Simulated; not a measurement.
## BNH$_{5}$ClO: geometry relaxation

BNH$_{5}$ClO, computed with RKS B3LYP-D4/6-31G*.

The input holds or restrains some coordinates. It belongs to a series of runs on one base structure; here: pulled along the bonds that form and break, towards end A. Figures and captions count atoms from 1; the log counts them from 0 in places.

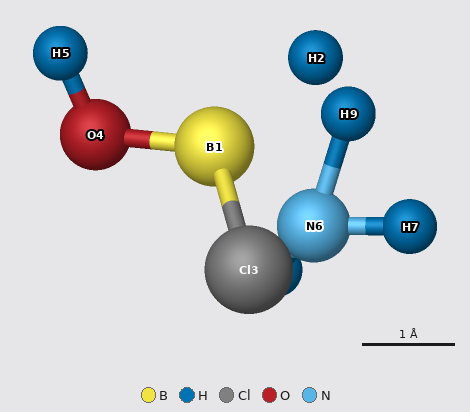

Fig. 1: The starting structure (ball-and-stick view, seen at a tilt; atoms are numbered from 1 in the order of the input). Bond lengths as drawn: B–Cl 1.86 Å, B–O 1.41 Å, H–N 1.06 to 1.30 Å and H–O 1.01 Å.

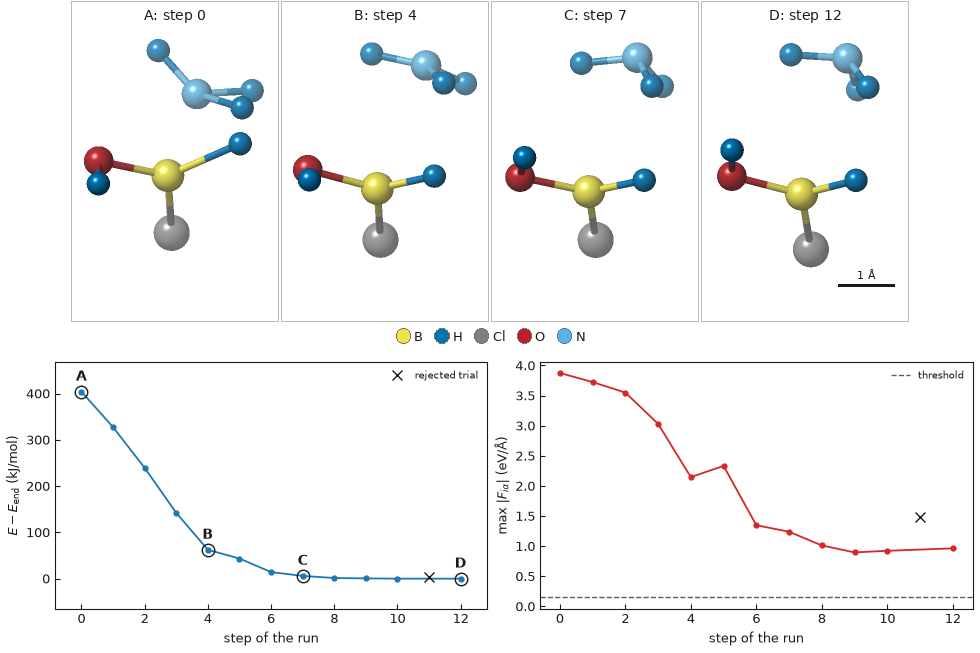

Fig. 2: Frames of the restrained relaxation (ball-and-stick view, seen at a tilt) above the curves, on which the letters mark them (the first geometry is step 0 here and step 1 in the log).

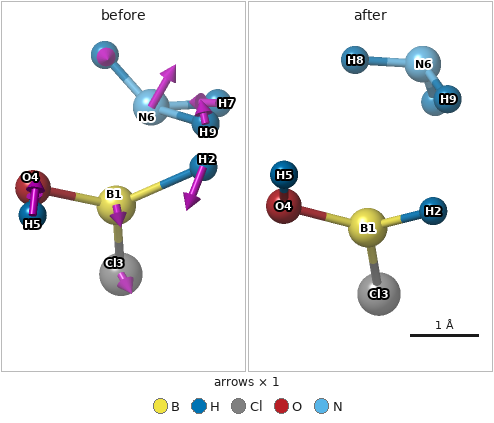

Fig. 3: Before (left) and after (right) the restrained relaxation, at one scale (ball-and-stick view, seen at a tilt). The pink arrows give the displacements, at true length. N6 moves most after the best rigid fit: 0.74 Å. By element the largest moves are N 0.74 Å, H 0.71 Å, Cl 0.37 Å, B 0.35 Å, O 0.31 Å. Among the contacts that change: B1–H2 1.540 → 1.191 Å, N6–H9 1.302 → 1.035 Å, B1–Cl3 1.860 → 1.776 Å, B1–O4 1.410 → 1.351 Å. New bonds form: B1–H2 (1.54 → 1.19 Å). Among the angles that change: H7–N6–H9 72.4° → 107.1°, H8–N6–H9 133.6° → 107.7°, H7–N6–H8 120.0° → 107.3°. The energy falls by 404.0 kJ/mol in 12 geometry steps. Largest force component: 3.9 eV/Å at the start, 0.96 eV/Å at the end. The line search rejected the trial step at point 11 (counted from 0) and went back. (Atoms are counted from 1 in the order of the input.)

The input that produced these results follows, with the program's output.

### The input
```yaml
crystal:
  periodic: [false, false, false]
  atoms:
    - { symbol: B, position_ang: [0.0, 0.0, 0.0] }
    - { symbol: H, position_ang: [0.0, 0.0, 1.54] }
    - { symbol: Cl, position_ang: [1.6108, 0.0, -0.93] }
    - { symbol: O, position_ang: [-1.2211, 0.0, -0.705] }
    - { symbol: H, position_ang: [-1.7308, -0.8467, -0.4965] }
    - { symbol: "N", position_ang: [0.3946, 1.7107, 0.5833] }
    - { symbol: H, position_ang: [1.1678, 1.8639, 1.292] }
    - { symbol: H, position_ang: [-0.1526, 2.5377, 0.2089] }
    - { symbol: H, position_ang: [0.2018, 0.8748, 1.5631] }
basis:
  gaussian: { orbitals: "6-31G*" }
hamiltonian:
  xc: b3lyp
  dispersion: d4
relax:
  f_tol: 0.15
  max_steps: 25
  restrain:
    - { distance: [0, 5], at: 2.75, k: 30.0 }
    - { distance: [8, 1], at: 1.86, k: 30.0 }
    - { distance: [0, 1], at: 1.19, k: 30.0 }
    - { distance: [8, 5], at: 1.06, k: 30.0 }
```

Run as:
```bash
dft run input.yaml --threads 1 --pin off --max-ram 2048MiB --backend cpu --events-out ev --progress --plain --runs-dir out
```

### Log
```
The last accepted step is kept in [file] (removed where the run ends without a failure and the disk answers)
Engine: dft, x86_64-unknown-linux-gnu
Functional definition: B3LYP
  parameter a0 = 0.2
  parameter ax = 0.72
  parameter ac = 0.81
  exchange = (1 - a0 - ax)*slater_x + ax*b88_x + a0*exact_x
  correlation = (1 - ac)*vwn_rpa_c + ac*lyp_c
824 factors; integrals over basis functions are off by at most 5.7e-4 eV
mean field evaluation 1: about -16806.9412 eV, gradient 6.6e1 eV
mean field evaluation 2: about -16780.1991 eV, gradient 1.2e2 eV
mean field evaluation 4: about -16815.0937 eV, gradient 8.8e0 eV
mean field evaluation 8: about -16815.2570 eV, gradient 5.1e-1 eV
mean field evaluation 16: about -16815.2577 eV, gradient 3.0e-5 eV
mean field -16815.25772802 eV, -617.9493237136 hartree, gradient 3.0e-5 eV, S^2 0.000000; 0 other end points of the search recorded, 0 dependent functions left out
the calculation of the forces begins
reference -16815.25793296 eV, -617.9493312452 hartree; 21, 21 occupied and 53, 53 virtual orbitals, 824 factors
relax step   1: F+E_penalty+E_count = -16815.51505815 eV  Δ(F+E_penalty+E_count) = +0.000e0 eV  max|allowed force component| = 3.876e0 eV/Å  E_restraint = 28.74794998 eV  max|allowed force component, restraints' pulls added| = 3.501e1 eV/Å  Δτ_max = 0.0000 Å  (28 SCF iters, accepted)
  distance B 0 - N 5 = 1.8500 Å
  distance H 8 - H 1 = 0.8981 Å
  distance B 0 - H 1 = 1.5400 Å
  distance H 8 - N 5 = 1.3023 Å
these checks for a lower state are left out or cut short: starts, cluster_reference, orbital_swaps, neighbouring_geometries, increment
824 factors; integrals over basis functions are off by at most 7.0e-4 eV
mean field -16816.04965193 eV, -617.9784263805 hartree, gradient 7.9e-6 eV, S^2 0.000000; 0 other end points of the search recorded, 0 dependent functions left out
[... from here on the field's lines of each further geometry are left out, up to the last ...]
relax step   2: F+E_penalty+E_count = -16816.31093497 eV  Δ(F+E_penalty+E_count) = -7.959e-1 eV  max|allowed force component| = 3.725e0 eV/Å  E_restraint = 13.65348581 eV  max|allowed force component, restraints' pulls added| = 2.341e1 eV/Å  Δτ_max = 0.1948 Å  (34 SCF iters, accepted)
relax step   3: F+E_penalty+E_count = -16817.22210361 eV  Δ(F+E_penalty+E_count) = -9.112e-1 eV  max|allowed force component| = 3.550e0 eV/Å  E_restraint = 3.79136248 eV  max|allowed force component, restraints' pulls added| = 9.397e0 eV/Å  Δτ_max = 0.1948 Å  (34 SCF iters, accepted)
relax step   4: F+E_penalty+E_count = -16818.23068885 eV  Δ(F+E_penalty+E_count) = -1.009e0 eV  max|allowed force component| = 3.031e0 eV/Å  E_restraint = 0.33962956 eV  max|allowed force component, restraints' pulls added| = 3.799e0 eV/Å  Δτ_max = 0.1948 Å  (28 SCF iters, accepted)
relax step   5: F+E_penalty+E_count = -16819.05649607 eV  Δ(F+E_penalty+E_count) = -8.258e-1 eV  max|allowed force component| = 2.147e0 eV/Å  E_restraint = 0.11953785 eV  max|allowed force component, restraints' pulls added| = 2.727e0 eV/Å  Δτ_max = 0.2000 Å  (33 SCF iters, accepted)
relax step   6: F+E_penalty+E_count = -16819.25176030 eV  Δ(F+E_penalty+E_count) = -1.953e-1 eV  max|allowed force component| = 2.333e0 eV/Å  E_restraint = 0.03016326 eV  max|allowed force component, restraints' pulls added| = 2.333e0 eV/Å  Δτ_max = 0.1947 Å  (28 SCF iters, accepted)
relax step   7: F+E_penalty+E_count = -16819.55563988 eV  Δ(F+E_penalty+E_count) = -3.039e-1 eV  max|allowed force component| = 1.348e0 eV/Å  E_restraint = 0.01600649 eV  max|allowed force component, restraints' pulls added| = 9.199e-1 eV/Å  Δτ_max = 0.2000 Å  (28 SCF iters, accepted)
relax step   8: F+E_penalty+E_count = -16819.64145644 eV  Δ(F+E_penalty+E_count) = -8.582e-2 eV  max|allowed force component| = 1.240e0 eV/Å  E_restraint = 0.00523407 eV  max|allowed force component, restraints' pulls added| = 6.258e-1 eV/Å  Δτ_max = 0.1945 Å  (27 SCF iters, accepted)
relax step   9: F+E_penalty+E_count = -16819.68851757 eV  Δ(F+E_penalty+E_count) = -4.706e-2 eV  max|allowed force component| = 1.012e0 eV/Å  E_restraint = 0.01047282 eV  max|allowed force component, restraints' pulls added| = 1.831e-1 eV/Å  Δτ_max = 0.1559 Å  (27 SCF iters, accepted)
relax step  10: F+E_penalty+E_count = -16819.69713618 eV  Δ(F+E_penalty+E_count) = -8.619e-3 eV  max|allowed force component| = 8.965e-1 eV/Å  E_restraint = 0.01286101 eV  max|allowed force component, restraints' pulls added| = 2.037e-1 eV/Å  Δτ_max = 0.0794 Å  (27 SCF iters, accepted)
relax step  11: F+E_penalty+E_count = -16819.70240285 eV  Δ(F+E_penalty+E_count) = -5.267e-3 eV  max|allowed force component| = 9.233e-1 eV/Å  E_restraint = 0.01266808 eV  max|allowed force component, restraints' pulls added| = 9.541e-2 eV/Å  Δτ_max = 0.0883 Å  (27 SCF iters, accepted)
relax step  12: F+E_penalty+E_count = -16819.66167342 eV  Δ(F+E_penalty+E_count) = +4.073e-2 eV  max|allowed force component| = 1.492e0 eV/Å  E_restraint = 0.01566702 eV  max|allowed force component, restraints' pulls added| = 8.330e-1 eV/Å  Δτ_max = 0.1954 Å  (26 SCF iters, rejected (line search))
the calculation of the forces begins
reference -16819.47968895 eV, -618.1044779160 hartree; 21, 21 occupied and 53, 53 virtual orbitals, 824 factors
relax step  13: F+E_penalty+E_count = -16819.70273321 eV  Δ(F+E_penalty+E_count) = -3.304e-4 eV  max|allowed force component| = 9.637e-1 eV/Å  E_restraint = 0.01109299 eV  max|allowed force component, restraints' pulls added| = 7.088e-2 eV/Å  Δτ_max = 0.0460 Å  (29 SCF iters, accepted)
  distance B 0 - N 5 = 2.7563 Å
  distance H 8 - H 1 = 1.8688 Å
  distance B 0 - H 1 = 1.1906 Å
  distance H 8 - N 5 = 1.0350 Å
824 factors; integrals over basis functions are off by at most 3.8e-4 eV
mean field -16819.47948289 eV, -618.1044703437 hartree, gradient 9.3e-6 eV, S^2 0.000000; 1 other end points of the search recorded, 0 dependent functions left out
the calculation of the forces begins
reference -16819.47968895 eV, -618.1044779160 hartree; 21, 21 occupied and 53, 53 virtual orbitals, 824 factors
Total energy: -16819.70293926 eV, -618.1126822136 hartree
Atom 0 at     0.113958    -0.322325    -0.042212 Å, force     0.021877    -0.235472    -0.107491 eV/Å
Atom 1 at     0.055309    -0.577373     1.119258 Å, force    -0.010878    -0.303700    -0.059187 eV/Å
Atom 2 at     1.698736    -0.357176    -0.842050 Å, force    -0.020245     0.016883     0.008877 eV/Å
Atom 3 at    -0.977458    -0.135650    -0.816627 Å, force     0.018314     0.020833    -0.016749 eV/Å
Atom 4 at    -1.797996    -0.215026    -0.308445 Å, force    -0.025441     0.007084     0.007457 eV/Å
Atom 5 at     0.264892     2.148970     1.168938 Å, force    -0.167987    -0.469443     0.415633 eV/Å
Atom 6 at     1.208046     2.113728     0.792025 Å, force     0.043754     0.000179    -0.018978 eV/Å
Atom 7 at    -0.371418     2.257353     0.383044 Å, force    -0.011757    -0.000033    -0.005682 eV/Å
Atom 8 at     0.076432     1.227900     1.601870 Å, force     0.152363     0.963669    -0.223879 eV/Å
Dipole moment:    -0.448741    -0.192375     0.103100 e Å
```

### Trajectory as extended XYZ (Å, eV, eV/Å), 13 frames, from step=1 to step=13
```
9
Properties=species:S:1:pos:R:3:forces:R:3 step=1 energy=-16815.51506
B     0.0000    0.0000    0.0000    1.2929   3.7890   0.0972
H     0.0000    0.0000    1.5400   -0.3313  -3.8760  -0.8373
Cl    1.6108    0.0000   -0.9300   -0.2747  -1.9758  -0.1054
O    -1.2211    0.0000   -0.7050    0.4075  -2.0357   1.8225
H    -1.7308   -0.8467   -0.4965    0.7330   1.5010  -0.4470
N     0.3946    1.7107    0.5833   -0.8194   0.3497   1.6356
H     1.1678    1.8639    1.2920   -0.0282   0.9231  -2.3107
H    -0.1526    2.5377    0.2089    0.8674  -0.9076   1.3579
H     0.2018    0.8748    1.5631   -1.8471   2.2323  -1.2128
9
Properties=species:S:1:pos:R:3:forces:R:3 step=2 energy=-16816.31094
B    -0.0124   -0.1153    0.0172    0.9213   2.6556   0.8650
H    -0.0343   -0.1736    1.4585    0.0302  -2.1153  -2.2144
Cl    1.6037   -0.0205   -0.9277   -0.6277  -1.5727   0.1921
O    -1.2164   -0.0155   -0.6894    0.7230  -1.6014   1.0158
H    -1.7320   -0.8405   -0.5010    0.1675   0.9507  -0.1751
N     0.4092    1.8208    0.6512   -0.4512  -3.7251   2.8168
H     1.1876    1.8888    1.2880    1.8234   2.4018  -1.4284
H    -0.1509    2.5541    0.2206    0.0016   0.3208   1.4497
H     0.2161    1.0422    1.5384   -2.5881   2.6856  -2.5216
9
Properties=species:S:1:pos:R:3:forces:R:3 step=3 energy=-16817.22210
B    -0.0348   -0.2720    0.0336    1.0712   2.9271   0.3303
H    -0.0501   -0.3261    1.3383    0.1145  -1.5546  -2.0311
Cl    1.5894   -0.0389   -0.9201   -0.9872  -1.4521   0.4774
O    -1.2051   -0.0359   -0.6838    1.0445  -1.5297   0.6231
H    -1.7389   -0.8314   -0.5021   -0.5676   0.4077  -0.0577
N     0.4307    1.9115    0.7440   -1.3337  -3.5504   1.6475
H     1.2365    1.9356    1.2809    3.4664   2.9193  -0.6843
H    -0.1545    2.5651    0.2438    0.1970   0.3950   1.1615
H     0.1975    1.2324    1.5212   -3.0052   1.4378  -1.4668
9
Properties=species:S:1:pos:R:3:forces:R:3 step=4 energy=-16818.23069
B    -0.0422   -0.3884    0.0136    1.2642   2.9707  -1.3578
H    -0.0308   -0.4609    1.1990    0.0959  -1.2751  -0.0106
Cl    1.5711   -0.1060   -0.9140   -1.0415  -1.1018   0.5817
O    -1.1850   -0.0897   -0.6992    0.8382  -1.4631   0.2872
H    -1.7753   -0.8297   -0.4892   -0.7799   0.2938   0.0414
N     0.4238    2.0298    0.8575    1.2247  -3.0313   3.0212
H     1.3650    2.0388    1.2649   -0.0423   1.8380  -1.8103
H    -0.1448    2.5950    0.2695    0.1475   0.6574   0.1549
H     0.0888    1.3515    1.5537   -1.7068   1.1113  -0.9077
9
Properties=species:S:1:pos:R:3:forces:R:3 step=5 energy=-16819.05650
B    -0.0313   -0.2831   -0.0229    0.6033   0.7961  -1.3070
H    -0.0055   -0.5126    1.1437    0.0042  -0.6187  -0.1067
Cl    1.5746   -0.1752   -0.9448   -1.0493  -0.2447   0.5911
O    -1.1944   -0.1476   -0.7590    0.9514  -0.8908   0.6277
H    -1.8123   -0.8242   -0.4205   -0.2303   0.5765   0.0072
N     0.4055    2.1292    1.0301   -0.7695  -1.4020   2.1467
H     1.3846    2.1350    1.2563    0.3111   0.6338  -1.1229
H    -0.0679    2.4924    0.2183    0.5404  -0.1497  -0.0073
H     0.0171    1.3265    1.5545   -0.3613   1.2994  -0.8287
9
Properties=species:S:1:pos:R:3:forces:R:3 step=6 energy=-16819.25176
B    -0.0088   -0.2277   -0.0452   -0.0353  -0.5595  -1.5003
H     0.0270   -0.5379    1.1017   -0.0558  -0.2028  -0.0269
Cl    1.5878   -0.2167   -0.9555   -0.9738   0.2322   0.5459
O    -1.1791   -0.1772   -0.7959    0.8637  -0.7731   1.1642
H    -1.8382   -0.7743   -0.3603    0.3442   0.9143  -0.2853
N     0.3616    2.2278    1.1922   -1.2648  -0.9849  -1.3120
H     1.3969    2.1514    1.1945   -0.9337  -0.1205  -0.3939
H    -0.0259    2.3895    0.1838    1.2015  -0.3848   2.3329
H    -0.0508    1.3055    1.5405    0.8540   1.8791  -0.5246
9
Properties=species:S:1:pos:R:3:forces:R:3 step=7 energy=-16819.55564
B     0.0173   -0.2635   -0.0436    0.4571  -0.1418  -0.8452
H     0.0138   -0.5483    1.1102   -0.0059  -0.3251  -0.0352
Cl    1.6321   -0.1096   -0.8743   -0.7972  -0.0784   0.2911
O    -1.1146   -0.2012   -0.8030    0.3833  -0.4133   0.6400
H    -1.8412   -0.6133   -0.2933    0.0935   0.4318  -0.2633
N     0.3453    2.1942    1.1717   -0.4349  -0.7802  -0.4555
H     1.3594    2.0311    1.0392   -0.7811   0.0438  -0.0081
H    -0.0740    2.3571    0.2286    0.5050  -0.0845   0.9199
H    -0.0677    1.2938    1.5203    0.5802   1.3476  -0.2437
9
Properties=species:S:1:pos:R:3:forces:R:3 step=8 energy=-16819.64146
B     0.0532   -0.2922   -0.0546    0.6127  -0.3110  -0.2563
H     0.0291   -0.5698    1.1053    0.0546  -0.2669  -0.1087
Cl    1.6451   -0.1706   -0.8862   -0.4361  -0.0633   0.1910
O    -1.0619   -0.2064   -0.8064   -0.5316  -0.1423   0.4535
H    -1.8429   -0.4239   -0.2496    0.3964   0.2377  -0.4753
N     0.2796    2.1748    1.1532    0.2420  -0.7959   0.6733
H     1.3005    2.1168    1.0380   -0.4619   0.0356  -0.0100
H    -0.1175    2.2646    0.2259   -0.1246   0.0667  -0.2045
H    -0.0147    1.2470    1.5301    0.2486   1.2395  -0.2630
9
Properties=species:S:1:pos:R:3:forces:R:3 step=9 energy=-16819.68852
B     0.1164   -0.3091   -0.0541   -0.1140  -0.2035  -0.1575
H     0.0956   -0.5397    1.1145    0.0799  -0.3514  -0.0933
Cl    1.6730   -0.2779   -0.9145   -0.0962  -0.0001   0.0679
O    -1.0130   -0.1840   -0.7911    0.1831   0.0025  -0.0094
H    -1.8106   -0.3104   -0.2575   -0.0296   0.0279   0.0326
N     0.2674    2.1574    1.1651   -0.1261  -0.5150   0.5017
H     1.2489    2.0162    0.9306   -0.0686   0.0056   0.0309
H    -0.2277    2.3209    0.2958   -0.1215   0.0221  -0.1293
H    -0.0794    1.2671    1.5669    0.2930   1.0120  -0.2436
9
Properties=species:S:1:pos:R:3:forces:R:3 step=10 energy=-16819.69714
B     0.1091   -0.3190   -0.0428   -0.0005  -0.2319  -0.1910
H     0.0744   -0.5748    1.1190    0.0103  -0.2994  -0.0453
Cl    1.6815   -0.2963   -0.8702   -0.0374  -0.0072   0.0246
O    -1.0003   -0.1723   -0.8021    0.0886   0.0362   0.0227
H    -1.8091   -0.2741   -0.2800   -0.0460   0.0026   0.0125
N     0.2711    2.1538    1.1675   -0.1990  -0.4385   0.5561
H     1.2361    2.0660    0.8701    0.1577  -0.0044  -0.0405
H    -0.2845    2.3186    0.3383   -0.1642   0.0460  -0.2037
H    -0.0078    1.2386    1.5562    0.1903   0.8965  -0.1354
9
Properties=species:S:1:pos:R:3:forces:R:3 step=11 energy=-16819.70240
B     0.1123   -0.3264   -0.0389    0.0075  -0.1763  -0.1036
H     0.0546   -0.5876    1.1211   -0.0024  -0.3145  -0.0505
Cl    1.6981   -0.3332   -0.8364   -0.0108  -0.0063  -0.0052
O    -0.9808   -0.1385   -0.8101   -0.0141  -0.0166  -0.0150
H    -1.8012   -0.2395   -0.3042    0.0089   0.0232  -0.0093
N     0.2740    2.1486    1.1687   -0.1566  -0.4342   0.4789
H     1.2143    2.0922    0.7909    0.0954  -0.0030  -0.0251
H    -0.3553    2.3002    0.3877   -0.0940   0.0044  -0.0941
H     0.0544    1.2247    1.5769    0.1662   0.9233  -0.1761
9
Properties=species:S:1:pos:R:3:forces:R:3 step=12 energy=-16819.66167 accepted=F
B     0.1090   -0.3253   -0.0346    0.0327  -0.2604  -0.0486
H     0.0012   -0.5962    1.1215   -0.0427  -0.2620  -0.0909
Cl    1.7254   -0.4199   -0.7688   -0.0666   0.0483  -0.0048
O    -0.9470   -0.0971   -0.8467   -0.0602  -0.0147   0.0226
H    -1.7898   -0.1708   -0.3706    0.0822   0.0276  -0.0427
N     0.2823    2.1458    1.1769   -0.0684  -0.7509  -0.3354
H     1.1717    2.1746    0.6380   -0.8241  -0.1131   0.4678
H    -0.5012    2.2230    0.4922    0.8330  -0.1668   0.6768
H     0.2189    1.2064    1.6479    0.1141   1.4920  -0.6449
9
Properties=species:S:1:pos:R:3:forces:R:3 step=13 energy=-16819.70273
B     0.1140   -0.3223   -0.0422    0.0219  -0.2355  -0.1075
H     0.0553   -0.5774    1.1193   -0.0109  -0.3037  -0.0592
Cl    1.6987   -0.3572   -0.8420   -0.0202   0.0169   0.0089
O    -0.9775   -0.1356   -0.8166    0.0183   0.0208  -0.0167
H    -1.7980   -0.2150   -0.3084   -0.0254   0.0071   0.0075
N     0.2649    2.1490    1.1689   -0.1680  -0.4694   0.4156
H     1.2080    2.1137    0.7920    0.0438   0.0002  -0.0190
H    -0.3714    2.2574    0.3830   -0.0118   0.0000  -0.0057
H     0.0764    1.2279    1.6019    0.1524   0.9637  -0.2239
```

### Results in brief

- outcome: converged under the restraints of the input
- total energy: −16819.7029 eV
- mean-field energy: −16819.4797 eV
- largest force (length of the vector) at the end, held atoms and coordinates included: 1.001 eV/Å
- hardware: 1 thread of AMD EPYC (Zen 5), 32 GiB of memory available, shared host
- wall time: 22 s
- peak memory: 0.19 GiB
